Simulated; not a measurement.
# Calculations on TiNH4SCl3

## 1. Relaxation

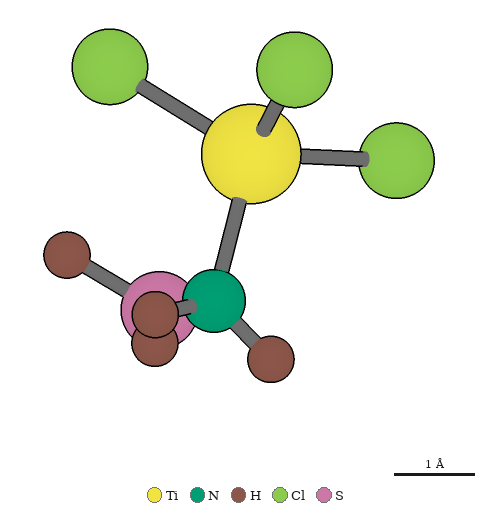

TiNH$_{4}$SCl$_{3}$, before the relaxation. Style: ball-and-stick. Shown from a free direction.

The run was meant to prepare an end point of a later path (reaction) calculation, from a guessed geometry; whether the relaxed structure still is that end point isn't judged here.

All numbers below come from RKS BLYP/def2-SVP.

Input
```yaml
crystal:
  periodic: [false, false, false]
  atoms:
    - { symbol: Ti, position_ang: [-0.01875, 0.116753, 0.053106] }
    - { symbol: "N", position_ang: [-0.006625, 0.085686, 2.054148] }
    - { symbol: H, position_ang: [-0.879777, 0.04385, 2.599168] }
    - { symbol: H, position_ang: [0.729584, 0.573557, 2.582317] }
    - { symbol: Cl, position_ang: [2.016569, 0.540812, -0.667484] }
    - { symbol: Cl, position_ang: [-1.24237, 1.887553, -0.467186] }
    - { symbol: Cl, position_ang: [-1.159854, -1.595024, -0.785881] }
    - { symbol: S, position_ang: [1.729549, -2.798824, 1.258871] }
    - { symbol: H, position_ang: [0.595672, -3.477656, 0.928993] }
    - { symbol: H, position_ang: [1.011603, -1.933409, 2.070248] }
basis:
  gaussian: { orbitals: def2-SVP }
hamiltonian:
  xc: blyp
relax:
  f_tol: 0.03
  max_steps: 50
output:
  orbitals: {}
```

Run as
```bash
dft run input.yaml --threads 4 --pin off --max-ram 5120MiB --backend cpu --events-out ev --progress --plain --runs-dir out
```

Question: What does the optimiser find from here?

Answer: S8 moves most after the best rigid fit: 1.54 Å. Largest moves by element: S 1.54 Å, H 1.51 Å, Cl 0.63 Å, Ti 0.43 Å, N 0.35 Å. Some distances before and after: Ti1–N2 2.001 → 1.849 Å, Ti1–Cl5 2.200 → 2.226 Å, S8–H10 1.387 → 1.364 Å, N2–H3 1.030 → 1.039 Å. Among the angles between lasting bonds that change: Cl6–Ti1–Cl7 104.1° → 114.8°, Cl5–Ti1–Cl7 120.0° → 109.4°, N2–Ti1–Cl7 111.6° → 106.2°. The energy falls by 8.58 kcal/mol in 26 accepted moves (30 points after the start). Largest force component: 1.7 eV/Å at the start, 0.014 eV/Å at the end. The line search rejected the trial steps at points 4, 8, 12, 26 of the run, counted from 0. The forces were under the threshold at step 9 (counted from 0), but the run went on from there. The run took 77 s on 4 threads of Arm Neoverse V1, with other jobs on the host, peak memory 0.23 GiB.

History of the run:

```tsv
step	E − E(0), kcal/mol	largest force component, eV/Å	note
0	0.00	1.7432	
1	-3.25	0.7559	
2	-4.39	0.8136	
3	-4.84	0.3172	
4	-4.46	0.8655	rejected
5	-5.07	0.1718	
6	-5.20	0.0692	
7	-5.24	0.0495	
8	-4.89	0.7424	rejected
9	-5.33	0.0227	
10	-5.36	0.2072	
11	-5.44	0.0630	
12	-5.36	0.4173	rejected
13	-5.47	0.0160	
14	-5.49	0.2041	
15	-5.53	0.2265	
16	-5.59	0.2550	
17	-5.66	0.3786	
18	-5.77	0.3875	
19	-5.79	0.6398	
21	-6.78	0.7033	
22	-7.43	0.5043	
23	-7.98	0.2737	
24	-8.40	0.0727	
25	-8.42	0.0658	
26	-8.40	0.3565	rejected
27	-8.52	0.0195	
28	-8.54	0.1701	
29	-8.57	0.0473	
30	-8.58	0.0142
```

Final geometry:

```xyz
10

Ti   -0.1414    0.5105   -0.0751
N     0.0453    0.2250    1.7417
H     0.3151   -0.6948    2.1429
H    -0.0534    0.9408    2.4736
Cl    1.8365    1.0889   -0.9174
Cl   -1.5881    2.1620   -0.3366
Cl   -0.7782   -1.4390   -0.9505
S     0.8248   -3.1804    2.4390
H     0.2472   -3.1673    1.2019
H     2.0680   -3.0024    1.9068
```

The end point in the same view:

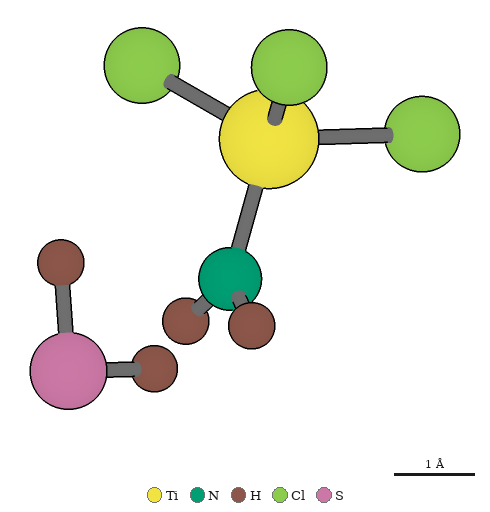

Limits of the set-up: the start holds two separate molecules, 2.3 Å apart at their closest, whose relative position is a soft coordinate and is computed without a dispersion correction.

## 2. Relaxation

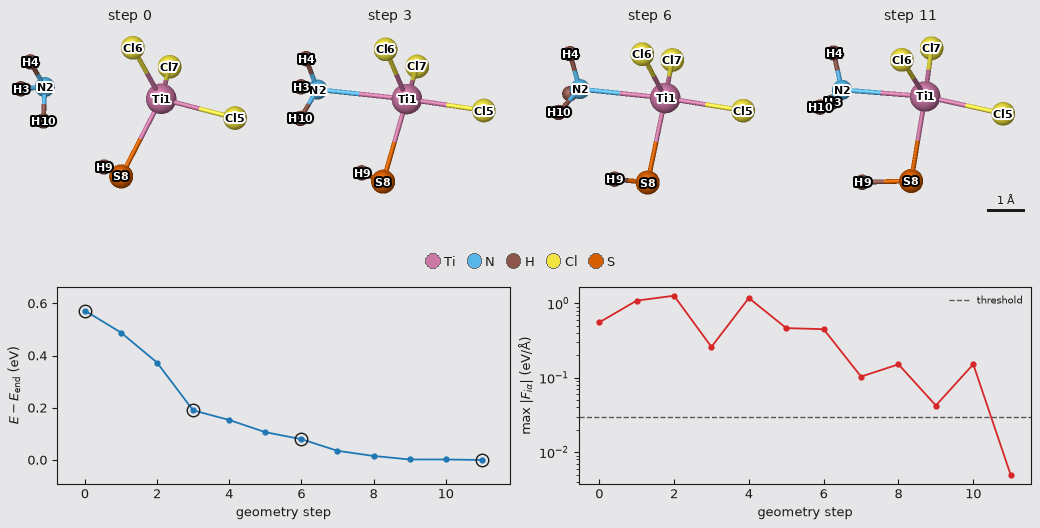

Frames of a relaxation of TiNH4SCl3, marked on the history of the run. Style: ball-and-stick. Shown at a tilt.

The run was meant to prepare an end point of a later path (reaction) calculation, from a guessed geometry; whether the relaxed structure still is that end point isn't judged here.

The calculation used RKS BLYP/def2-SVP. Set-up: no spin polarisation; force threshold 0.03 eV/Å; at most 50 steps.

Q: What happens along the run?

A: After 11 geometry steps the energy has fallen by 0.572 eV. Largest force component: 0.56 eV/Å at the start, 0.005 eV/Å at the end. The largest moves after the best rigid fit, 0.94 Å, are those of H3 and H9. Largest moves by element: H 0.94 Å, Cl 0.72 Å, N 0.48 Å, S 0.46 Å, Ti 0.45 Å. Among the contacts that change: Ti1–H3 4.092 → 2.901 Å, Ti1–N2 3.251 → 2.325 Å, Ti1–H4 3.711 → 2.798 Å, Ti1–H10 3.271 → 2.894 Å. New bonds form, among them: Ti1–N2 (3.25 → 2.32 Å). Among the angles between lasting bonds that change: Cl5–Ti1–S8 102.0° → 88.3°, Ti1–S8–H9 89.6° → 102.0°, Cl6–Ti1–S8 113.6° → 119.4°. Among other motions, groups turn about Ti1–S8 by about 50°. From step 0 to 3: H3 moves most (0.55 Å), energy −0.382 eV. From step 3 to 6: H3 moves most (0.31 Å), energy −0.110 eV. From step 6 to 11: H9 moves most (0.58 Å), energy −0.080 eV.

```json
{"step": "0", "E − E(0), eV": "0.0000", "largest force component, eV/Å": "0.5569"}
{"step": "1", "E − E(0), eV": "-0.0838", "largest force component, eV/Å": "1.0922"}
{"step": "2", "E − E(0), eV": "-0.1989", "largest force component, eV/Å": "1.2723"}
{"step": "3", "E − E(0), eV": "-0.3820", "largest force component, eV/Å": "0.2608"}
{"step": "4", "E − E(0), eV": "-0.4190", "largest force component, eV/Å": "1.1841"}
{"step": "5", "E − E(0), eV": "-0.4657", "largest force component, eV/Å": "0.4667"}
{"step": "6", "E − E(0), eV": "-0.4925", "largest force component, eV/Å": "0.4513"}
{"step": "7", "E − E(0), eV": "-0.5371", "largest force component, eV/Å": "0.1040"}
{"step": "8", "E − E(0), eV": "-0.5568", "largest force component, eV/Å": "0.1521"}
{"step": "9", "E − E(0), eV": "-0.5703", "largest force component, eV/Å": "0.0425"}
{"step": "10", "E − E(0), eV": "-0.5703", "largest force component, eV/Å": "0.1524"}
{"step": "11", "E − E(0), eV": "-0.5721", "largest force component, eV/Å": "0.0050"}
```

Limits of the set-up: the start holds two separate molecules, 2.4 Å apart at their closest, whose relative position is a soft coordinate and is computed without a dispersion correction.

## 3. Path

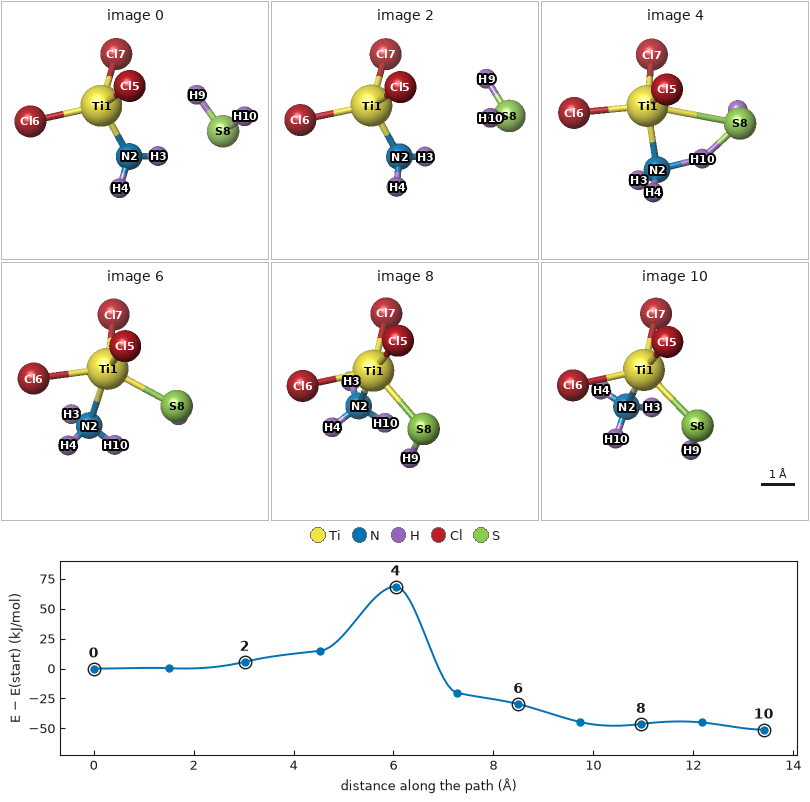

A nudged-elastic-band calculation for TiNH$_{4}$SCl$_{3}$, made up at the start of TiNH2Cl3 and H₂S. Images are numbered from 0 (start) to 10 (end). Style: ball-and-stick. Shown at a tilt.

Method: RKS BLYP/def2-SVP. Settings: 9 movable images; climbing image; force threshold 0.05 eV/Å; iteration limit 60; starting path through a guess of the saddle point.

Q: Describe the mechanism and the energy profile.

A: The highest point, image 4, lies 68.5 kJ/mol above the start and 119.5 kJ/mol above the end; the end is at −51.0 kJ/mol relative to the start. The path has more than one stage, and so few images may leave a stage unresolved. Breaking: S8–H10 (1.36 → 1.58 at the top → 3.24 Å). Forming: N2–H10 (3.81 → 1.42 at the top → 1.03 Å), Ti1–S8 (4.57 → 2.90 at the top → 2.35 Å). The band converged in 31 iterations. The largest component of the band force went from 80 to 0.04 eV/Å. The climbing image converged on the top of the path. Its vibrational analysis gives one imaginary mode (975i cm⁻¹), as a transition state must have.

Limits of the set-up: the start holds two separate molecules, 2.6 Å apart at their closest, whose relative position is a soft coordinate and is computed without a dispersion correction.
